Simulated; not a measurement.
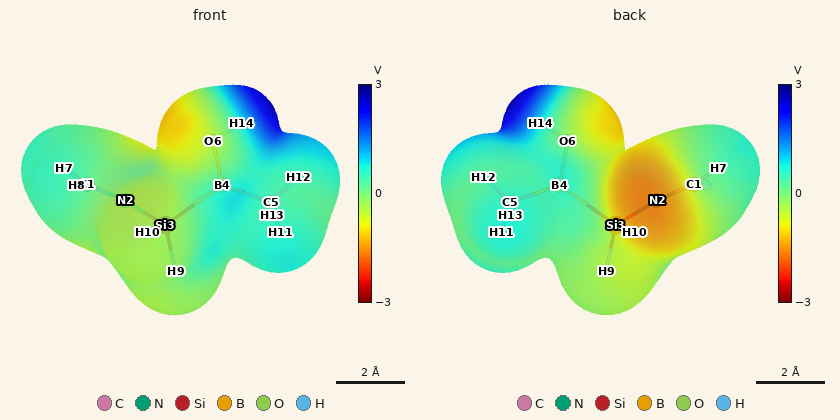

*C$_{2}$H$_{8}$BNOSi (SMILES C=N[SiH2]B(C)O). The electrostatic potential painted on the density surface at 0.002 e/bohr³, seen from the front and from behind; red is negative and blue positive.*

Method: RKS PBE-D4/6-31G*.

Input

```
crystal:
  periodic: [false, false, false]
  atoms:
    - { symbol: C, position_ang: [-2.1224, -1.3836, 0.8439] }
    - { symbol: "N", position_ang: [-1.302, -1.6794, -0.0479] }
    - { symbol: Si, position_ang: [0.3809, -1.2107, 0.0879] }
    - { symbol: B, position_ang: [0.6596, 0.7319, 0.0089] }
    - { symbol: C, position_ang: [1.4445, 1.3813, -1.163] }
    - { symbol: O, position_ang: [-0.0687, 1.5722, 1.0152] }
    - { symbol: H, position_ang: [-3.1776, -1.6382, 0.7089] }
    - { symbol: H, position_ang: [-1.8577, -0.7378, 1.7] }
    - { symbol: H, position_ang: [1.1809, -1.7963, -0.9597] }
    - { symbol: H, position_ang: [0.9488, -1.6946, 1.4075] }
    - { symbol: H, position_ang: [2.4796, 1.0268, -1.0663] }
    - { symbol: H, position_ang: [1.4493, 2.5005, -1.0181] }
    - { symbol: H, position_ang: [0.9625, 1.141, -2.146] }
    - { symbol: H, position_ang: [-0.9906, 1.7577, 0.6574] }
basis:
  gaussian: { orbitals: "6-31G*" }
hamiltonian:
  xc: pbe
  dispersion: d4
relax:
  f_tol: 0.015
  max_steps: 40
output:
  orbitals: {}
```

Run with:

```sh
dft run input.yaml --threads 2 --pin off --max-ram 3072MiB --backend cpu --events-out ev --progress --plain --runs-dir out
```

The fields are those of the relaxed geometry.

Question: Describe the electrostatic potential map.

Answer: The most negative region (about −1.8 V, or −42 kcal/mol for a unit charge) lies over N2, the most positive (about +2.6 V, or +60 kcal/mol for a unit charge) over H14. N2 is a likely acceptor of a hydrogen bond.

Time and hardware: the PBE-D4/6-31G* relaxation behind this (14 atoms in its input) needed 64 s on 2 threads of Arm Neoverse V1, with a peak memory of 0.19 GiB. The host was shared, and the program was a development build.
